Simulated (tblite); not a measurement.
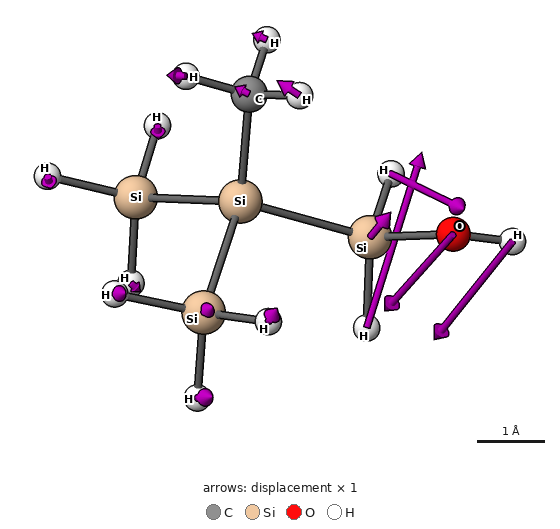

A relaxation of CH12OSi4. The starting structure is drawn; purple arrows show the displacements, at their true length. The two geometries are superimposed by the best rigid fit.

A ball-and-stick model, seen from a free direction.

All numbers below come from tblite 0.8.0, GFN2-xTB geometry optimisation, gas phase. 

What did the optimiser do to the structure, and how much energy did it gain?

The largest move after the best rigid fit is that of an H atom, 2.80 Å. By element the largest moves are H 2.80 Å, O 2.11 Å, Si 0.57 Å, C 0.26 Å. Near-neighbour distances that change, for instance: Si–Si 2.260 → 2.347 Å, C–Si 1.849 → 1.923 Å, Si–Si 2.262 → 2.322 Å, H–Si 1.498 → 1.469 Å. Among the angles between lasting bonds that change: Si–Si–O 111.1° → 96.7°, Si–Si–H 111.0° → 118.9°, Si–Si–Si 106.7° → 112.6°. Among other motions, groups turn about Si–Si by about 125°. After 217 geometry steps the energy has fallen by 9.81 kcal/mol.

Cost: the GFN2-xTB geometry optimisation behind this (18 atoms in its input) needed 2.3 s of wall time on one thread of Arm Neoverse V1, with a peak memory of 0.18 GiB. The host was shared, so the time is rough.
